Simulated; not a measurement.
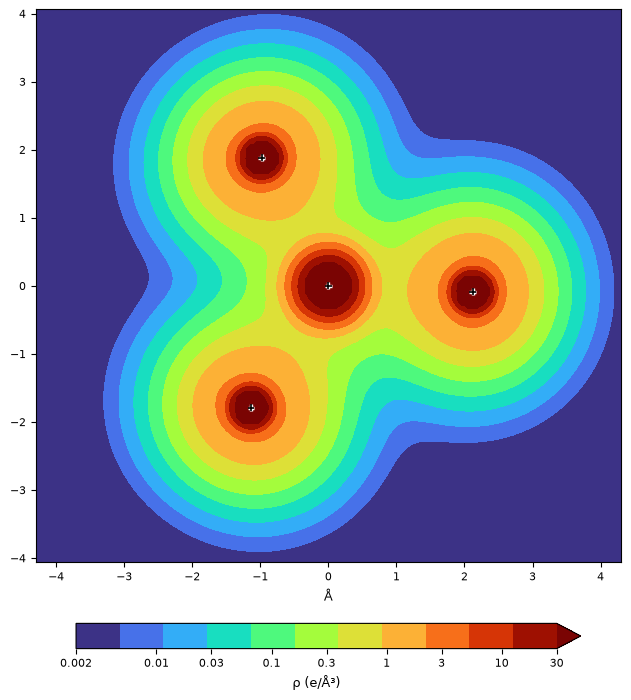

The total electron density on a plane through atoms (crosses mark nuclei in the plane).

All numbers below come from an electronic-structure code, RKS PBE0-D4/def2-TZVP.

Candidates:
A. Cl₃Ga
B. F₆O₃Sn₃
C. C₂H₆O₂W

Which system is this?

Candidate A: Cl₃Ga on the molecular plane, which holds Ga and Cl. Ga–Cl (2.12 Å): ρ at the midpoint is about 0.76 e/Å³.

Time and hardware: 3 timed runs behind this (PBE0-D4/def2-TZVP single point) needed 1.4 to 44 s of wall time each, on 4 threads of various Arm Neoverse and Intel Xeon processors. Shared hosts; development build.
